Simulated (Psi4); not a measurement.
# A workflow on BNH3ClO (SMILES NB(O)Cl), part 2 of 3

Psi4 1.11. The steps go on from the part before.

## 4. The doublet cation: a geometry optimisation at UPBE/def2-SVPD (density fitting) (run 3)

The input, input.inp:

```
memory 1600 mb

molecule {
  1 2
  N
  B 1 R2
  O 2 R3 1 A3
  Cl 2 R4 3 A4 1 D4
  H 1 R5 2 A5 3 D5
  H 1 R6 5 A6 2 D6
  H 3 R7 2 A7 1 D7

  R2 = 1.404506
  R3 = 1.371381
  A3 = 120.8388
  R4 = 1.808592
  A4 = 119.99706
  D4 = 179.97982
  R5 = 1.014889
  A5 = 123.15156
  D5 = 179.98863
  R6 = 1.017498
  A6 = 115.08564
  D6 = 179.99772
  R7 = 0.970194
  A7 = 113.29082
  D7 = -179.9879
  symmetry c1
}

set globals {
  basis def2-SVPD
  reference uks
  geom_maxiter 50
}

opt("pbe")
```

On the command line:

```console
$ psi4 -n 1 input.inp input.out
```

input.out:

```text
Psi4 1.11 release

gradient() will perform analytic gradient computation.

   => Loading Basis Set <=

    Name: DEF2-SVPD
    Role: ORBITAL
    Keyword: BASIS

         ---------------------------------------------------------
                                   SCF
                              UKS Reference
                        1 Threads,   1525 MiB Core
         ---------------------------------------------------------

  ==> Geometry <==

    Molecular point group: c1
    Full point group: C1

    Geometry (in Angstrom), charge = 1, multiplicity = 2:

       Center              X                  Y                   Z               Mass
    ------------   -----------------  -----------------  -----------------  -----------------
         N            0.000247025886    -0.447079852109    -1.659501900599    14.003074004430
         B            0.000247025886    -0.447079852109    -0.254995900599    11.009305360000
         O            0.000247025886    -1.624565339258     0.448007495349    15.994914619570
         CL          -0.000304648249     1.132231908442     0.626354813422    34.968852682000
         H            0.000078409580     0.402612547979    -2.214499629535     1.007825032230
         H            0.000382031511    -1.312191894254    -2.195116796128     1.007825032230
         H            0.000058832184    -1.497124166858     1.409794950973     1.007825032230

  Running in c1 symmetry.

  Rotational constants: A =      0.31401  B =      0.15252  C =      0.10266 [cm^-1]
  Rotational constants: A =   9413.87638  B =   4572.51018  C =   3077.63878 [MHz]
  Nuclear repulsion =  143.303988841465753

  Charge       = 1
  Multiplicity = 2
  Electrons    = 39
  Nalpha       = 20
  Nbeta        = 19

  ==> Algorithm <==

  SCF Algorithm Type is DF.
  DIIS enabled.
  MOM disabled.
  Fractional occupation disabled.
  Guess Type is SAD.
  Energy threshold   = 1.00e-08
  Density threshold  = 1.00e-08
  Integral threshold = 1.00e-12

  ==> Primary Basis <==

  Basis Set: DEF2-SVPD
    Blend: DEF2-SVPD
    Number of shells: 48
    Number of basis functions: 114
    Number of Cartesian functions: 122
    Spherical Harmonics?: true
    Max angular momentum: 2

  ==> DFT Potential <==

   => LibXC <=

    Version 7.1.2

   => Composite Functional: PBE <=

    PBE GGA Exchange-Correlation Functional

    Deriv               =              1
    GGA                 =           TRUE
    Meta                =          FALSE

    Exchange Hybrid     =          FALSE
    MP2 Hybrid          =          FALSE

   => Exchange Functionals <=

    1.0000     XC_GGA_X_PBE

   => Correlation Functionals <=

    1.0000     XC_GGA_C_PBE

   => LibXC Density Thresholds  <==

    XC_GGA_C_PBE:  1.00E-12
    XC_GGA_X_PBE:  1.00E-15

   => Molecular Quadrature <=

    Radial Scheme          =       TREUTLER
    Pruning Scheme         =           NONE
    Nuclear Scheme         =       TREUTLER

    Blocking Scheme        =         OCTREE
    BS radius alpha        =              1
    Pruning alpha          =              1
    Radial Points          =             75
    Spherical Points       =            302
    Total Points           =         152228
    Total Blocks           =           1218
    Max Points             =            256
    Max Functions          =            112
    Weights Tolerance      =       1.00E-15

   => Loading Basis Set <=

    Name: (DEF2-SVPD AUX)
    Role: JKFIT
    Keyword: DF_BASIS_SCF

  ==> Integral Setup <==

  DFHelper Memory: AOs need 0.044 GiB; user supplied 0.677 GiB.
  SCF_SUBTYPE=INCORE selected. In-core MEM_DF algorithm will be used.
  Using in-core AOs.

  ==> MemDFJK: Density-Fitted J/K Matrices <==

    J tasked:                   Yes
    K tasked:                    No
    wK tasked:                   No
    Memory [MiB]:               693
    Algorithm:                 Core
    Schwarz Cutoff:           1E-12
    Mask sparsity (%):       0.4771
    Fitting Condition:        1E-10

   => Auxiliary Basis Set <=

  Basis Set: (DEF2-SVPD AUX)
    Blend: DEF2-UNIVERSAL-JKFIT
    Number of shells: 131
    Number of basis functions: 411
    Number of Cartesian functions: 490
    Spherical Harmonics?: true
    Max angular momentum: 4

  Cached 100.0% of DFT collocation blocks in 0.441 [GiB].

  Minimum eigenvalue in the overlap matrix is 7.6664062930E-05.
  Reciprocal condition number of the overlap matrix is 8.9114522144E-06.
    Using symmetric orthogonalization.

  ==> Pre-Iterations <==

  SCF Guess: Superposition of Atomic Densities via on-the-fly atomic UHF (no occupation information).

   -------------------------
    Irrep   Nso     Nmo
   -------------------------
     A        114     114
   -------------------------
    Total     114     114
   -------------------------

  ==> Iterations <==

                           Total Energy        Delta E     RMS |[F,P]|

[... 4 lines left out ...]
   @DF-UKS iter   4:  -615.63450399889359    1.60986e-01   7.21252e-03 DIIS/ADIIS
[... 4 lines left out ...]
   @DF-UKS iter   9:  -615.99338334134711   -1.38430e-03   2.48753e-04 DIIS/ADIIS
[... 4 lines left out ...]
   @DF-UKS iter  14:  -615.99385066518562   -1.43746e-07   4.10249e-07 DIIS
[... 4 lines left out ...]
  Energy and wave function converged.
[... 12 lines left out ...]
   @S   Observed:                5.000000000E-01
[... 54 lines left out ...]
    Two-Electron Energy =                 411.6053800416724471
[... 27 lines left out ...]
 Dipole X            :         -0.0002662            0.0005306            0.0002644
[... 131 lines left out ...]
	Measures of convergence in internal coordinates in au.
[... 168 lines left out ...]
   @DF-UKS iter   0:  -615.95584542754818   -6.15956e+02   1.55011e-03
[... 4 lines left out ...]
   @DF-UKS iter   5:  -615.99776584817175   -1.66065e-03   3.19814e-04 DIIS/ADIIS
[... 4 lines left out ...]
   @DF-UKS iter  10:  -615.99887596386998   -1.38145e-07   8.04390e-07 DIIS
[... 4 lines left out ...]
  Energy and wave function converged.
[... 12 lines left out ...]
   @S   Observed:                5.000000000E-01
[... 14 lines left out ...]
    Two-Electron Energy =                 411.2637914602978526
[... 27 lines left out ...]
 Dipole X            :          0.0000402           -0.0000491           -0.0000089
[... 100 lines left out ...]
	Measures of convergence in internal coordinates in au.
[... 120 lines left out ...]
   @DF-UKS iter   0:  -615.99319943389935   -6.15993e+02   1.61727e-03
[... 4 lines left out ...]
   @DF-UKS iter   5:  -616.00067100556134    1.36323e-05   6.17887e-05 DIIS
[... 4 lines left out ...]
   @DF-UKS iter  10:  -616.00071047104302   -2.15209e-10   2.03243e-07 DIIS
[... 12 lines left out ...]
   @S^2 Expected:                7.500000000E-01
[... 11 lines left out ...]
  @DF-UKS Final Energy:  -616.00071047145423
[... 7 lines left out ...]
    Empirical Dispersion Energy =           0.0000000000000000
[... 27 lines left out ...]
 Dipole Z            :          1.8178148           -3.1914856           -1.3736708
[... 105 lines left out ...]
	  Convergence Criteria     1.00e-06 *    3.00e-04 *             o    1.20e-03 *             o
[... 115 lines left out ...]
   @DF-UKS iter   2:  -615.99909138602050    1.63435e-03   4.52231e-04 DIIS/ADIIS
[... 4 lines left out ...]
   @DF-UKS iter   7:  -616.00078903273186   -2.74543e-07   9.97130e-07 DIIS
[... 4 lines left out ...]
  Energy and wave function converged.
[... 12 lines left out ...]
   @S   Observed:                5.000000000E-01
[... 14 lines left out ...]
    Two-Electron Energy =                 411.6681666424104833
[... 27 lines left out ...]
 Dipole X            :          0.0001106           -0.0001741           -0.0000635
[... 100 lines left out ...]
	Measures of convergence in internal coordinates in au.
[... 120 lines left out ...]
   @DF-UKS iter   0:  -616.00006071214602   -6.16000e+02   1.31557e-04
[... 4 lines left out ...]
   @DF-UKS iter   5:  -616.00079663422207   -1.35439e-06   2.86785e-06 DIIS
[... 4 lines left out ...]
   @DF-UKS iter  10:  -616.00079669763784   -1.47793e-12   2.65236e-09 DIIS
[... 12 lines left out ...]
   @S   Expected:                5.000000000E-01
[... 14 lines left out ...]
    One-Electron Energy =               -1122.6056033630402453
[... 4 lines left out ...]
    Total Energy =                       -616.0007966976378384
[... 122 lines left out ...]
	                                 ==> Convergence Check <==
[... 120 lines left out ...]
                           Total Energy        Delta E     RMS |[F,P]|
[... 5 lines left out ...]
   @DF-UKS iter   4:  -616.00079826188426   -1.72169e-06   4.48573e-06 DIIS
[... 4 lines left out ...]
   @DF-UKS iter   9:  -616.00079844835250   -6.70752e-12   4.65554e-09 DIIS
[... 12 lines left out ...]
   @S   Expected:                5.000000000E-01
[... 54 lines left out ...]
    One-Electron Energy =               -1122.6067715501160365
[... 4 lines left out ...]
    Total Energy =                       -616.0007984483524979
[... 18 lines left out ...]
 ------------------------------------------------------------------------------------
     Multipole            Electronic (a.u.)      Nuclear  (a.u.)        Total (a.u.)
 ------------------------------------------------------------------------------------

 L = 1.  Multiply by 2.5417464519 to convert [e a0] to [Debye]
 Dipole X            :          0.0001654           -0.0002379           -0.0000725
 Dipole Y            :          2.4120766           -3.1336876           -0.7216110
 Dipole Z            :          1.8430805           -3.2229003           -1.3798198
 Magnitude           :                                                    1.5571208

 ------------------------------------------------------------------------------------

	total time  =         10 seconds =       0.17 minutes

         ------------------------------------------------------------
                                   SCF GRAD
         ------------------------------------------------------------

  ==> Geometry <==

    Molecular point group: c1
    Full point group: C1

    Geometry (in Angstrom), charge = 1, multiplicity = 2:

       Center              X                  Y                   Z               Mass
    ------------   -----------------  -----------------  -----------------  -----------------
         N           -0.000055725352    -0.439222069289    -1.633714613637    14.003074004430
         B           -0.000055725352    -0.439222069289    -0.149726748417    11.009305360000
         O           -0.000055725352    -1.659333397113     0.398461758193    15.994914619570
         CL           0.000072258715     1.149802988808     0.605721270799    34.968852682000
         H            0.000345061099     0.421781188905    -2.202235228088     1.007825032230
         H           -0.000672775275    -1.321647248075    -2.174177123713     1.007825032230
         H            0.000087931999    -1.759728819618     1.370607317451     1.007825032230

  Nuclear repulsion =  143.176632918977788

   => Molecular Quadrature <=

    Radial Scheme          =       TREUTLER
    Pruning Scheme         =           NONE
    Nuclear Scheme         =       TREUTLER

    Blocking Scheme        =         OCTREE
    BS radius alpha        =              1
    Pruning alpha          =              1
    Radial Points          =             75
    Spherical Points       =            302
    Total Points           =         152340
    Total Blocks           =           1220
    Max Points             =            256
    Max Functions          =            113
    Weights Tolerance      =       1.00E-15

  -Total Gradient:
     Atom            X                  Y                   Z
    ------   -----------------  -----------------  -----------------
       1        0.000009468036    -0.000001403842    -0.000037917374
       2       -0.000020069507    -0.000288863120    -0.000050341656
       3        0.000004536522     0.000123548605     0.000101930298
       4        0.000007597075     0.000090445821     0.000034560027
       5       -0.000004356988    -0.000017210426     0.000054692091
       6        0.000002118023     0.000052020179    -0.000008698215
       7        0.000000803331    -0.000067467790    -0.000091793741

	total time  =          4 seconds =       0.07 minutes

    			-----------------------------------------

    			 OPTKING 3.0: for geometry optimizations

    			        with contributions from

    			-----------------------------------------

	                            ===> Fragment 1 <==

	 Z (Atomic Numbers)          Masses                          Geom
	       7.000000            14.003074         -0.00010531 -0.83000942 -3.08727319
	       5.000000            11.009305         -0.00010531 -0.83000942 -0.28294255
	       8.000000            15.994915         -0.00010531 -3.13568567  0.75298359
	      17.000000            34.968853          0.00013655  2.17281275  1.14464731
	       1.000000             1.007825          0.00065207  0.79705093 -4.16162144
	       1.000000             1.007825         -0.00127136 -2.49755133 -4.10859931
	       1.000000             1.007825          0.00016617 -3.32540552  2.59007246

	 - Coordinate -           - BOHR/RAD -       - ANG/DEG -
	 R(1,2)           =         2.804331           1.483988
	 R(1,5)           =         1.949756           1.031767
	 R(1,6)           =         1.955455           1.034782
[... 15 lines of this table left out ...]
	 D(4,2,3,7)       =        -0.000074          -0.004263

	        --- Internal Coordinate Step in ANG or DEG, aJ/ANG or AJ/DEG ---
	-------------------------------------------------------------------------------
	           Coordinate      Previous         Force          Change          New
	           ----------      --------        ------          ------        ------
	               R(1,2)       1.48399        0.00003        0.00013       1.48412
	               R(1,5)       1.03177        0.00032        0.00007       1.03183
	               R(1,6)       1.03478        0.00036        0.00006       1.03484
[... 15 lines of this table left out ...]
	           D(4,2,3,7)      -0.00426       -0.00000       -0.01952      -0.02378
	-------------------------------------------------------------------------------

	                                 ==> Convergence Check <==

	Measures of convergence in internal coordinates in au.

	Criteria marked as inactive (o), active & met (*), and active & unmet ( ).

	----------------------------------------------------------------------------------------------
	   Step    Total Energy     Delta E     Max Force     RMS Force      Max Disp      RMS Disp
	----------------------------------------------------------------------------------------------
	  Convergence Criteria     1.00e-06 *    3.00e-04 *             o    1.20e-03 *             o
	----------------------------------------------------------------------------------------------
	     6    -616.00079845   -1.75e-06      1.13e-04 *    5.97e-05 o    1.11e-03 *    5.60e-04 o  ~
	----------------------------------------------------------------------------------------------

Next Geometry in Ang
	Fragment 1 (Ang)

	    N  -0.0000451319  -0.4391161123  -1.6337407314
	    B   0.0002300960  -0.4385477982  -0.1496195864
	    O   0.0000236121  -1.6592542309   0.3978011555
	   Cl  -0.0000851202   1.1494808639   0.6067640262
	    H   0.0004087935   0.4214644084  -2.2030206071
	    H  -0.0008561545  -1.3221489337  -2.1733214831
	    H  -0.0000107946  -1.7594476228   1.3700738590

    Final optimized geometry and variables:
    Molecular point group: c1
    Full point group: C1

    Geometry (in Angstrom), charge = 1, multiplicity = 2:

    N
    B             1          R2
    O             2          R3      1          A3
    CL            2          R4      3          A4      1          D4
    H             1          R5      2          A5      3          D5
    H             1          R6      5          A6      2          D6
    H             3          R7      2          A7      1          D7

    A3        =  114.1940899822
    A4        =  130.3787452413
    A5        =  123.4367874391
    A6        =  115.0768300366
    A7        =  120.0902380018
    D4        = -179.9945289570
    D5        = -179.9733295196
    D6        =  179.9873889290
    D7        =  179.9902662421
    R2        =    1.4839878652
    R3        =    1.3376031889
    R4        =    1.7594608155
    R5        =    1.0317666695
    R6        =    1.0347822484
    R7        =    0.9773158394

    Psi4 run time: 0:01:39.55

[set-up sections that repeat, and orbital energies of the middle runs, are left out above]
```

On the terminal:

```text
Optimizer: Optimization complete!
```

Wall time 1.7 min (1 thread of Intel Xeon Platinum 8259CL at 2.50GHz (Skylake/Cascade Lake), shared host); peak memory 0.8 GiB.

Step by step:

```tsv
step	energy from the first frame kept (eV)	largest force (eV/Å)
0	0.0000	3.0852
1	-0.1367	1.5568
2	-0.1867	0.3013
3	-0.1888	0.1009
4	-0.1890	0.0412
5	-0.1891	0.0151
```

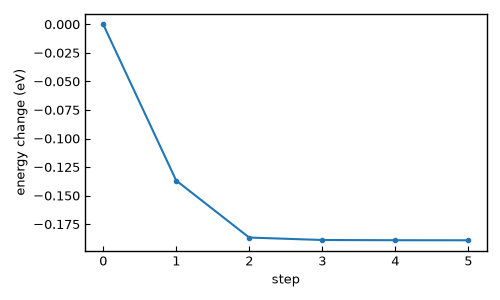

Energy along the run.

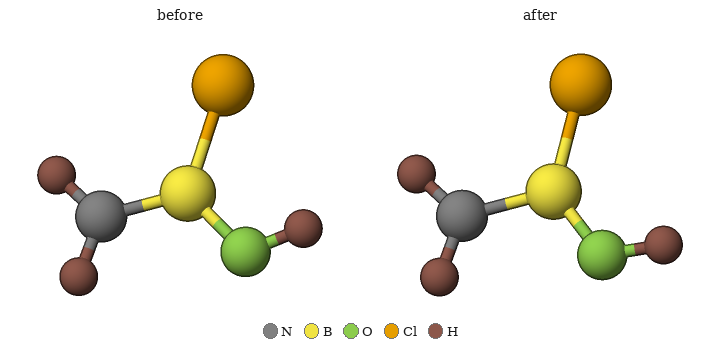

Before and after, at one scale.

After the run. Bond lengths: N1–B2 1.484 Å, B2–O3 1.338 Å, B2–Cl4 1.759 Å, N1–H5 1.032 Å, N1–H6 1.035 Å, O3–H7 0.977 Å. Angles: N1–B2–O3 114.2°, N1–B2–Cl4 115.4°, O3–B2–Cl4 130.4°, B2–N1–H5 123.4°, B2–N1–H6 121.5°, B2–O3–H7 120.1°, H5–N1–H6 115.1°.

## 5. The doublet anion: a single-point energy at UPBE/def2-SVPD (density fitting) (run 4)

The input, bclh3no.xyz:

```xyz
7
BClH3NO
N     -0.522780     0.990453    -0.009910
B      0.063750    -0.283890    -0.078253
O      1.108375    -0.621966     0.743422
Cl    -0.575183    -1.485454    -1.269477
H     -1.296408     1.277749    -0.600638
H     -0.194741     1.696633     0.645072
H      1.428858    -1.527002     0.603859
```

The input, bclh3no.py:

```python
import psi4

psi4.set_memory(1600000000)
psi4.set_num_threads(1)
psi4.set_output_file('run.log', False)

with open('bclh3no.xyz') as f:
    atoms = ''.join(f.readlines()[2:])
geom = psi4.geometry('-1 2\n' + atoms + 'symmetry c1')

psi4.set_options(dict(reference='uks'))

result = psi4.energy("pbe/def2-SVPD")
print(f'pbe/def2-SVPD energy: {result:.10f} Eh')
```

On the command line:

```console
$ python bclh3no.py
```

run.log, shortened:

```text
[...]
  Running in c1 symmetry.
[...]
  Nuclear repulsion =  143.303964338386521
[...]
  Multiplicity = 2
[...]
  Nalpha       = 21
  Nbeta        = 20
[...]
    Number of basis functions: 114
[...]
   @DF-UKS iter   1:  -615.53314175857201    4.21733e-01   1.07358e-02 ADIIS/DIIS
[...]
   @DF-UKS iter  11:  -616.33937559985498   -3.27896e-07   9.12023e-07 DIIS
[...]
   @S^2 Observed:                7.501827226E-01
[...]
  @DF-UKS Final Energy:  -616.33937559985498
   => Energetics <=
    Nuclear Repulsion Energy =            143.3039643383865211
    One-Electron Energy =               -1138.9858076914283629
    Two-Electron Energy =                 427.9976167498771815
    DFT Exchange-Correlation Energy =     -48.6551489966903361
    Empirical Dispersion Energy =           0.0000000000000000
    VV10 Nonlocal Energy =                  0.0000000000000000
    Total Energy =                       -616.3393755998549750
[...]
```

Standard output:

```text
pbe/def2-SVPD energy: -616.3393755999 Eh
```

It took 15 s on 1 thread of Intel Xeon Platinum 8259CL at 2.50GHz (Skylake/Cascade Lake), shared host; peak memory 0.7 GiB.

(Continued in part 3 of 3.)
